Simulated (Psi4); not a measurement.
**CH2NSn (SMILES N#[C][SnH2]): UMP2/def2-SVPD (core potential)**

What is the energy change on altering one bond length of CH2NSn at UMP2/def2-SVPD (core potential)? 

The calculation is run with Psi4 1.11.

2 further runs of the same task are left out: 2 set aside as unsound or not needed.

## Step 1: The structure to begin with

The species is CH2NSn (5 atoms), meant as a doublet with charge 0. As SMILES, `N#[C][SnH2]`. The shape is that of a PBE0-D4/def2-TZVP optimisation.

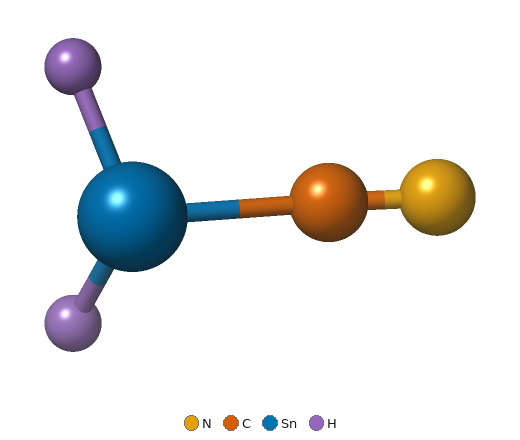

Viewed from a chosen angle; nitrogen amber, carbon orange, tin blue, hydrogen purple.

## Step 2: A single-point energy at UMP2/def2-SVPD (core potential)

ch2nsn.xyz reads:

```xyz
5
CH2NSn
N      0.833800    -1.535700     1.665600
C      0.506000    -0.851500     0.796000
Sn     0.009600     0.331100    -0.886300
H     -1.648500     0.038200    -1.184000
H      0.349000     1.944400    -0.432600
```

run_ase.py reads:

```python
import numpy as np
from ase.calculators.psi4 import Psi4
from ase.io import read

a = read('ch2nsn.xyz')
calc = Psi4(atoms=a, method='mp2', basis='def2-SVPD', memory='1600MB', num_threads=1, charge=0, multiplicity=2, label='calc', reference='uhf')
calc.psi4.set_options({'puream': True, 'e_convergence': 1e-09, 'd_convergence': 1e-08, 'scf_type': 'pk', 'num_frozen_docc': 6, 'mp2_type': 'conv', 'maxiter': 100})
a.calc = calc

print(f'energy: {a.get_potential_energy():.6f} eV')
```

The run is started by

```console
python run_ase.py
```

calc.dat:

```text
=> Loading Basis Set <=

    Name: DEF2-SVPD
    Role: ORBITAL
    Keyword: BASIS

    !!!  WARNING: ECP capability is in beta. Please check occupations closely.  !!!

         ---------------------------------------------------------
                                   SCF
                              UHF Reference
                        1 Threads,   1525 MiB Core
         ---------------------------------------------------------

  ==> Geometry <==

    Molecular point group: c1
    Full point group: C1

    Geometry (in Angstrom), charge = 0, multiplicity = 2:

       Center              X                  Y                   Z               Mass
    ------------   -----------------  -----------------  -----------------  -----------------
         N            0.714890822491    -1.603136112050     2.172783488986    14.003074004430
         C            0.387090822491    -0.918936112050     1.303183488986    12.000000000000
         SN          -0.109309177509     0.263663887950    -0.379116511014   119.902201630000
         H           -1.767409177509    -0.029236112050    -0.676816511014     1.007825032230
         H            0.230090822491     1.876963887950     0.074583488986     1.007825032230

  Running in c1 symmetry.

  Rotational constants: A =      3.10841  B =      0.09820  C =      0.09661 [cm^-1]
  Rotational constants: A =  93187.79463  B =   2944.07152  C =   2896.33817 [MHz]
  Nuclear repulsion =   94.907877767547262

  Charge       = 0
  Multiplicity = 2
  Electrons    = 37
  Nalpha       = 19
  Nbeta        = 18

  ==> Algorithm <==

  SCF Algorithm Type is PK.
  DIIS enabled.
  MOM disabled.
  Fractional occupation disabled.
  Guess Type is SAD.
  Energy threshold   = 1.00e-09
  Density threshold  = 1.00e-08
  Integral threshold = 1.00e-12

  ==> Primary Basis <==

  Basis Set: DEF2-SVPD
    Blend: DEF2-SVPD
    Number of shells: 36
    Number of basis functions: 88
    Number of Cartesian functions: 95
    Spherical Harmonics?: true
    Max angular momentum: 2

  Core potential: DEF2-SVPD
    Number of shells: 4
    Number of ECP primitives: 18
    Number of ECP core electrons: 28
    Max angular momentum: 3

  ==> Integral Setup <==

  Using in-core PK algorithm.
   Calculation information:
      Number of atoms:                   5
      Number of AO shells:              36
      Number of primitives:             65
      Number of atomic orbitals:        95
      Number of basis functions:        88

      Integral cutoff                 1.00e-12
      Number of threads:                 1

  Performing in-core PK
  Using 15338972 doubles for integral storage.
  We computed 216203 shell quartets total.
  Whereas there are 222111 unique shell quartets.

  ==> DiskJK: Disk-Based J/K Matrices <==

    J tasked:                  Yes
    K tasked:                  Yes
    wK tasked:                  No
    Memory [MiB]:             1144
    Schwarz Cutoff:          1E-12

  Minimum eigenvalue in the overlap matrix is 3.6604157712E-04.
  Reciprocal condition number of the overlap matrix is 5.9405633454E-05.
    Using symmetric orthogonalization.

  ==> Pre-Iterations <==

  SCF Guess: Superposition of Atomic Densities via on-the-fly atomic UHF (no occupation information).

   -------------------------
    Irrep   Nso     Nmo
   -------------------------
     A         88      88
   -------------------------
    Total      88      88
   -------------------------

  ==> Iterations <==

                        Total Energy        Delta E     RMS |[F,P]|

   @UHF iter SAD:  -304.68517381619165   -3.04685e+02   0.00000e+00
   @UHF iter   1:  -306.64894010089694   -1.96377e+00   3.41849e-03 ADIIS/DIIS
   @UHF iter   2:  -306.70325111977388   -5.43110e-02   1.16020e-03 ADIIS/DIIS
   @UHF iter   3:  -306.70814403937061   -4.89292e-03   2.29192e-04 ADIIS/DIIS
   @UHF iter   4:  -306.70896224360200   -8.18204e-04   7.63457e-05 DIIS
   @UHF iter   5:  -306.70905304222754   -9.07986e-05   4.03476e-05 DIIS
   @UHF iter   6:  -306.70907421260335   -2.11704e-05   2.91321e-05 DIIS
   @UHF iter   7:  -306.70908838163859   -1.41690e-05   2.26856e-05 DIIS
   @UHF iter   8:  -306.70910423812222   -1.58565e-05   2.01896e-05 DIIS
   @UHF iter   9:  -306.70913180883912   -2.75707e-05   1.69813e-05 DIIS
   @UHF iter  10:  -306.70916316551802   -3.13567e-05   1.31612e-05 DIIS
   @UHF iter  11:  -306.70918876858326   -2.56031e-05   8.69553e-06 DIIS
   @UHF iter  12:  -306.70919646615505   -7.69757e-06   6.46450e-06 DIIS
   @UHF iter  13:  -306.70920081388056   -4.34773e-06   4.07079e-06 DIIS
   @UHF iter  14:  -306.70920252882632   -1.71495e-06   1.98856e-06 DIIS
   @UHF iter  15:  -306.70920277266777   -2.43841e-07   9.43318e-07 DIIS
   @UHF iter  16:  -306.70920281468949   -4.20217e-08   2.79513e-07 DIIS
   @UHF iter  17:  -306.70920281687523   -2.18574e-09   1.06210e-07 DIIS
   @UHF iter  18:  -306.70920281711898   -2.43745e-10   4.88014e-08 DIIS
   @UHF iter  19:  -306.70920281716968   -5.07043e-11   2.71399e-08 DIIS
   @UHF iter  20:  -306.70920281717639   -6.70752e-12   1.36660e-08 DIIS
   @UHF iter  21:  -306.70920281717872   -2.33058e-12   7.09965e-09 DIIS
  Energy and wave function converged.

  ==> Post-Iterations <==

   @Spin Contamination Metric:   2.180097441E-02
   @S^2 Expected:                7.500000000E-01
   @S^2 Observed:                7.718009744E-01
   @S   Expected:                5.000000000E-01
   @S   Observed:                5.000000000E-01

    Orbital Energies [Eh]
    ---------------------

    Alpha Occupied:

       1A    -15.581286     2A    -11.257236     3A     -5.912184
       4A     -4.103478     5A     -4.099766     6A     -4.096479
       7A     -1.371776     8A     -1.366766     9A     -1.366555
      10A     -1.361948    11A     -1.361947    12A     -1.206675
      13A     -0.750159    14A     -0.597129    15A     -0.524162
      16A     -0.504469    17A     -0.489597    18A     -0.467644
      19A     -0.354919

    Alpha Virtual:

      20A      0.052104    21A      0.068458    22A      0.082342
      23A      0.103843    24A      0.126391    25A      0.129494
      26A      0.168149    27A      0.178510    28A      0.197489
      29A      0.207419    30A      0.210561    31A      0.217637
      32A      0.248913    33A      0.290170    34A      0.324565
      35A      0.332811    36A      0.338934    37A      0.347288
      38A      0.371952    39A      0.390494    40A      0.395077
      41A      0.415235    42A      0.446646    43A      0.475201
      44A      0.482716    45A      0.528686    46A      0.555300
      47A      0.562972    48A      0.622998    49A      0.624271
      50A      0.656690    51A      0.703354    52A      0.735905
      53A      0.736348    54A      0.759132    55A      0.786524
      56A      0.843456    57A      0.843709    58A      0.917144
      59A      0.953229    60A      1.005717    61A      1.092239
      62A      1.096889    63A      1.178216    64A      1.350401
      65A      1.422039    66A      1.495921    67A      1.519696
      68A      1.773808    69A      1.873392    70A      1.926829
      71A      1.966726    72A      1.975545    73A      2.059261
      74A      2.076610    75A      2.079433    76A      2.103326
      77A      2.103968    78A      2.247214    79A      2.774771
      80A      2.776064    81A      2.945022    82A      3.249154
      83A      3.252829    84A      3.875347    85A     15.412362
      86A     16.175295    87A     16.547801    88A     52.813205

    Beta Occupied:

       1A    -15.574162     2A    -11.261607     3A     -5.906683
       4A     -4.098872     5A     -4.096051     6A     -4.093279
       7A     -1.368445     8A     -1.363379     9A     -1.360427
      10A     -1.357863    11A     -1.357269    12A     -1.194466
      13A     -0.721717    14A     -0.580658    15A     -0.513323
      16A     -0.492226    17A     -0.469727    18A     -0.453103

    Beta Virtual:

      19A     -0.016146    20A      0.057859    21A      0.082635
      22A      0.105307    23A      0.117972    24A      0.138576
      25A      0.142558    26A      0.173499    27A      0.181315
      28A      0.207044    29A      0.209541    30A      0.219817
      31A      0.225593    32A      0.262286    33A      0.302024
      34A      0.328133    35A      0.337698    36A      0.349502
      37A      0.353604    38A      0.379899    39A      0.396666
      40A      0.399835    41A      0.427836    42A      0.469330
      43A      0.483713    44A      0.489905    45A      0.539108
      46A      0.563573    47A      0.565577    48A      0.640806
      49A      0.648778    50A      0.665831    51A      0.708369
      52A      0.744948    53A      0.748152    54A      0.773286
      55A      0.795971    56A      0.846270    57A      0.854518
      58A      0.911812    59A      0.949038    60A      1.010751
      61A      1.102961    62A      1.109526    63A      1.178998
      64A      1.352873    65A      1.424298    66A      1.514650
      67A      1.529997    68A      1.778199    69A      1.881294
      70A      1.934400    71A      1.974367    72A      1.981953
      73A      2.059099    74A      2.064779    75A      2.074728
      76A      2.103165    77A      2.104735    78A      2.254716
      79A      2.792531    80A      2.793717    81A      2.946073
      82A      3.256651    83A      3.256946    84A      3.879907
      85A     15.426967    86A     16.178090    87A     16.550979
      88A     52.815272

    Final Occupation by Irrep:
              A
    DOCC [    18 ]
    SOCC [     1 ]
    NA   [    19 ]
    NB   [    18 ]

  @UHF Final Energy:  -306.70920281717872

   => Energetics <=

    Nuclear Repulsion Energy =             94.9078777675472622
    One-Electron Energy =                -690.1967288227385779
    Two-Electron Energy =                 288.5796482380126236
    Total Energy =                       -306.7092028171787206

  UHF NO Occupations:
  HONO-2 :   17  A 1.9980960
  HONO-1 :   18  A 1.9929699
  HONO-0 :   19  A 1.0000000
  LUNO+0 :   20  A 0.0070301
  LUNO+1 :   21  A 0.0019040
  LUNO+2 :   22  A 0.0010793
  LUNO+3 :   23  A 0.0004268

Computation Completed

Properties will be evaluated at   0.000000,   0.000000,   0.000000 [a0]

Properties computed using the SCF density matrix

 Multipole Moments:

 ------------------------------------------------------------------------------------
     Multipole            Electronic (a.u.)      Nuclear  (a.u.)        Total (a.u.)
 ------------------------------------------------------------------------------------

 L = 1.  Multiply by 2.5417464519 to convert [e a0] to [Debye]
 Dipole X            :         -6.7796912            6.3960812           -0.3836100
 Dipole Y            :         18.1450148          -17.1723876            0.9726272
 Dipole Z            :        -28.0704944           26.6182836           -1.4522107
 Magnitude           :                                                    1.7894346

 ------------------------------------------------------------------------------------

	total time  =          2 seconds =       0.03 minutes
 MINTS: Wrapper to libmints.

   Calculation information:
      Number of threads:                 1
      Number of atoms:                   5
      Number of AO shells:              36
      Number of SO shells:              36
      Number of primitives:             65
      Number of atomic orbitals:        95
      Number of basis functions:        88

      Number of irreps:                  1
      Integral cutoff                 1.00e-12
      Number of functions per irrep: [  88 ]

 OEINTS: Overlap, kinetic, potential, dipole, and quadrupole integrals
         stored in file 35.

      Computing two-electron integrals...done
      Computed 7283865 non-zero two-electron integrals.
        Stored in file 33.

  Module OCC Options:
  ----------------------------------------------------------------------------
  ACTIVE                        => (empty)
  BASIS_RELATIVISTIC            => (empty)
  BENCH                         => (empty)
  CACHELEVEL                    => (empty)
  CCL_ENERGY                    => (empty)
  CC_MAXITER                    => (empty)
  CC_TYPE                       => (empty)
  CEPA_OS_SCALE                 => (empty)
  CEPA_SOS_SCALE                => (empty)
  CEPA_SS_SCALE                 => (empty)
  CEPA_TYPE                     => (empty)
  CI_TYPE                       => (empty)
  CUBEPROP_BASIS_FUNCTIONS      => (empty)
  CUBEPROP_FILEPATH             => (empty)
  CUBEPROP_ISOCONTOUR_THRESHOLD => (empty)
  CUBEPROP_ORBITALS             => (empty)
  CUBEPROP_TASKS                => (empty)
  CUBIC_BASIS_TOLERANCE         => (empty)
  CUBIC_BLOCK_MAX_POINTS        => (empty)
  CUBIC_GRID_OVERAGE            => (empty)
  CUBIC_GRID_SPACING            => (empty)
  CUTOFF                        => (empty)
  DDX                           => (empty)
  DEBUG                         => (empty)
  DERTYPE                       => (empty)
  DF_BASIS_CC                   => (empty)
  DIE_IF_NOT_CONVERGED          => (empty)
  DIIS_MAX_VECS                 => (empty)
  DIIS_MIN_VECS                 => (empty)
  DKH_ORDER                     => (empty)
  DOCC                          => (empty)
  DO_DIIS                       => (empty)
  DO_LEVEL_SHIFT                => (empty)
  DO_SCS                        => (empty)
  DO_SOS                        => (empty)
  E3_SCALE                      => (empty)
  EA_POLES                      => (empty)
  EKT_EA                        => (empty)
  EKT_IP                        => (empty)
  EP_EA_POLES                   => (empty)
  EP_IP_POLES                   => (empty)
  EP_MAXITER                    => (empty)
  EXTERNAL_POTENTIAL_SYMMETRY   => (empty)
  E_CONVERGENCE                 => 1e-09           !
  FREEZE_CORE                   => (empty)
  FREEZE_CORE_POLICY            => (empty)
  FROZEN_DOCC                   => (empty)
  FROZEN_UOCC                   => (empty)
  INTEGRAL_PACKAGE              => (empty)
  IP_POLES                      => (empty)
  LEVEL_SHIFT                   => (empty)
  LITERAL_CFOUR                 => (empty)
  LS_THC_BASIS_TOLERANCE        => (empty)
  LS_THC_DF                     => (empty)
  LS_THC_PRUNING_SCHEME         => (empty)
  LS_THC_RADIAL_POINTS          => (empty)
  LS_THC_SPHERICAL_POINTS       => (empty)
  LS_THC_S_EPSILON              => (empty)
  LS_THC_WEIGHTS_TOLERANCE      => (empty)
  MAT_NUM_COLUMN_PRINT          => (empty)
  MAX_MOGRAD_CONVERGENCE        => (empty)
  MAX_RADIAL_MOMENT             => (empty)
  MBIS_D_CONVERGENCE            => (empty)
  MBIS_MAXITER                  => (empty)
  MBIS_PRUNING_SCHEME           => (empty)
  MBIS_RADIAL_POINTS            => (empty)
  MBIS_SPHERICAL_POINTS         => (empty)
  MOGRAD_DAMPING                => (empty)
  MOLDEN_WITH_VIRTUAL           => (empty)
  MO_MAXITER                    => (empty)
  MO_READ                       => (empty)
  MO_STEP_MAX                   => (empty)
  MO_WRITE                      => (empty)
  MP2_OS_SCALE                  => (empty)
  MP2_SOS_SCALE                 => (empty)
  MP2_SOS_SCALE2                => (empty)
  MP2_SS_SCALE                  => (empty)
  MP2_TYPE                      => CONV            !
  MP_TYPE                       => (empty)
  NAT_ORBS                      => (empty)
  NUM_FROZEN_DOCC               => 6               !
  NUM_FROZEN_UOCC               => (empty)
  NUM_GPUS                      => (empty)
  OCC_ORBS_PRINT                => (empty)
  OEPROP                        => (empty)
  OPT_METHOD                    => (empty)
  ORBITAL_OPTIMIZER_PACKAGE     => (empty)
  ORB_OPT                       => FALSE           !
  ORB_RESP_SOLVER               => (empty)
  ORTH_TYPE                     => (empty)
  OS_SCALE                      => (empty)
  PARENT_SYMMETRY               => (empty)
  PCG_BETA_TYPE                 => (empty)
  PCG_CONVERGENCE               => (empty)
  PCG_MAXITER                   => (empty)
  PCM                           => (empty)
  PE                            => (empty)
  PRINT                         => (empty)
  PRINT_NOONS                   => (empty)
  PROPERTIES                    => (empty)
  PROPERTIES_ORIGIN             => (empty)
  PUREAM                        => TRUE            !
  QC_MODULE                     => (empty)
  RAS1                          => (empty)
  RAS2                          => (empty)
  RAS3                          => (empty)
  RAS4                          => (empty)
  RELATIVISTIC                  => (empty)
  RELAXED                       => (empty)
  REMP_A                        => (empty)
  RESTRICTED_DOCC               => (empty)
  RESTRICTED_UOCC               => (empty)
  RMS_MOGRAD_CONVERGENCE        => (empty)
  R_CONVERGENCE                 => (empty)
  SCF_TYPE                      => PK              !
  SCREENING                     => (empty)
  SCS_TYPE                      => (empty)
  SOCC                          => (empty)
  SOS_TYPE                      => (empty)
  SPIN_SCALE_TYPE               => NONE            !
  SS_SCALE                      => (empty)
  SYMMETRIZE                    => (empty)
  TPDM_ABCD_TYPE                => (empty)
  WFN                           => (empty)
  WFN_TYPE                      => OMP2            !
  WRITER_FILE_LABEL             => (empty)
  ZORA_BASIS_TOLERANCE          => (empty)
  ZORA_NR_DEBUG                 => (empty)
  ZORA_PRUNING_SCHEME           => (empty)
  ZORA_RADIAL_POINTS            => (empty)
  ZORA_SPHERICAL_POINTS         => (empty)

 ==============================================================================
 ==============================================================================
 ==============================================================================

                             MP2

 ==============================================================================
 ==============================================================================
 ==============================================================================

	MO spaces per irreps...

	IRREP   FC   AOCC  BOCC  AVIR    BVIR  FV
	==========================================
	   A     6    13    12    69     70     0
	==========================================

	Computing MP2 energy using SCF MOs (Canonical MP2)...
	==============================================================================
	Nuclear Repulsion Energy (a.u.)    :    94.90787776754726
	SCF Energy (a.u.)                  :  -306.70920281717872
	REF Energy (a.u.)                  :  -306.70920281717872
	Alpha-Alpha Contribution (a.u.)    :    -0.05244595886717
	Alpha-Beta Contribution (a.u.)     :    -0.29112372880526
	Beta-Beta Contribution (a.u.)      :    -0.04726963976720
	Scaled_SS Correlation Energy (a.u.):    -0.03323853287812
	Scaled_OS Correlation Energy (a.u.):    -0.34934847456631
	SCS-MP2 Total Energy (a.u.)        :  -307.09178982462311
	SOS-MP2 Total Energy (a.u.)        :  -307.05855129174500
	SCSN-MP2 Total Energy (a.u.)       :  -306.88470227077516
	SCS-MP2-VDW Total Energy (a.u.)    :  -307.13169898936661
	SOS-PI-MP2 Total Energy (a.u.)     :  -307.11677603750610
	MP2 Correlation Energy (a.u.)      :    -0.39083932743963
	MP2 Total Energy (a.u.)            :  -307.10004214461833
	==============================================================================

	total time  =          2 seconds =       0.03 minutes
```

On the terminal:

```text
energy: -8356.617795 eV
```

Wall time 7.8 s (1 thread of AMD EPYC 7R43 (Zen 3), shared host); peak memory 0.45 GiB.

[end of part 1 of 2]
